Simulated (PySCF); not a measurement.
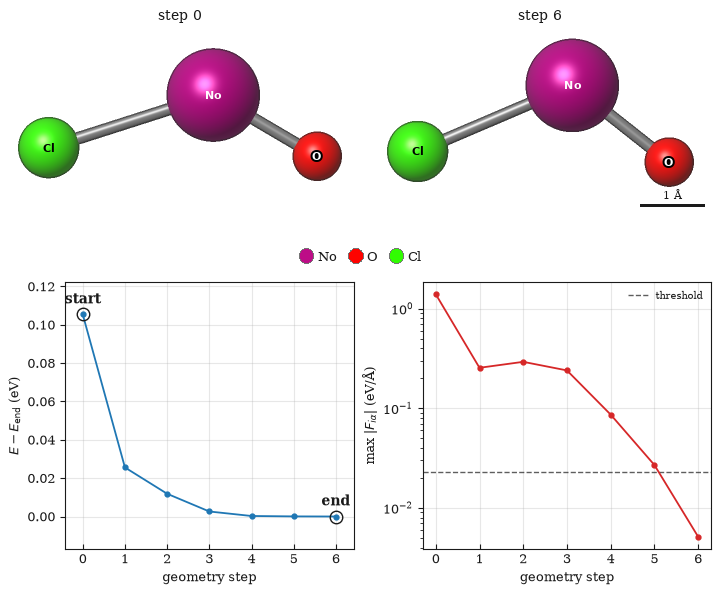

First and last geometry of a relaxation of NoOCl (charge −1), with the history of the run. The picture is a ball-and-stick view, seen face on.

Theory: RKS PBE0, No Stuttgart RSC 1997 with ECP60, O def2-SVP, Cl def2-SVP; non-relativistic Hamiltonian with scalar-relativistic core potentials; density fitting (PySCF 2.14.0).

Input file:
```
mol = gto.M(atom='''
No     0.19145     0.00000    -0.16607
O      1.93275     0.00000     0.61323
Cl    -2.30255     0.00000     0.95003''',
    basis={'No': 'Stuttgart RSC 1997', 'O': 'def2-SVP', 'Cl': 'def2-SVP'},
    ecp={'No': 'Stuttgart RSC 1997'},
    charge=-1, spin=0)
mf = dft.RKS(mol, xc='PBE0')
mf.grids.atom_grid = (50, 194)  # f atoms: at least (60, 302), unpruned
mf = mf.density_fit()  # No AutoAux, O def2-universal-JKFIT, Cl def2-universal-JKFIT
mf.conv_tol = 1e-08; mf.max_cycle = 55
mf.kernel(dm0)
# quasi-Newton relaxation in Cartesian coordinates to a largest gradient under 0.00045 Eh/bohr, steps kept in the point group
```

Command:
```bash
OMP_NUM_THREADS=2 python run.py
```

**What do the curves and the structures tell?**

It converged. The energy falls by 0.105 eV in 6 geometry steps. The largest force component goes from 1.4 to 0.0051 eV/Å. O2 moves most after the best rigid fit: 0.16 Å. By element the largest moves are O 0.16 Å, Cl 0.15 Å, No 0.15 Å. Among the contacts that change: No1–Cl3 2.732 → 2.659 Å, No1–O2 1.908 → 1.954 Å. Among the angles between lasting bonds that change: O2–No1–Cl3 131.8° → 118.5°.

```json
{"step": "0", "E − E(0), eV": "0.0000", "largest force component, eV/Å": "1.3971"}
{"step": "1", "E − E(0), eV": "-0.0798", "largest force component, eV/Å": "0.2552"}
{"step": "2", "E − E(0), eV": "-0.0935", "largest force component, eV/Å": "0.2929"}
{"step": "3", "E − E(0), eV": "-0.1028", "largest force component, eV/Å": "0.2402"}
{"step": "4", "E − E(0), eV": "-0.1051", "largest force component, eV/Å": "0.0865"}
{"step": "5", "E − E(0), eV": "-0.1053", "largest force component, eV/Å": "0.0270"}
{"step": "6", "E − E(0), eV": "-0.1054", "largest force component, eV/Å": "0.0051"}
```

Limits of the set-up: the basis has no diffuse functions, which an anion needs.

Cost: the PySCF run behind this (3 atoms in its input) took 42 s (wall time) on 2 threads of Arm Neoverse V1. The host was shared with other jobs, which can slow a run.
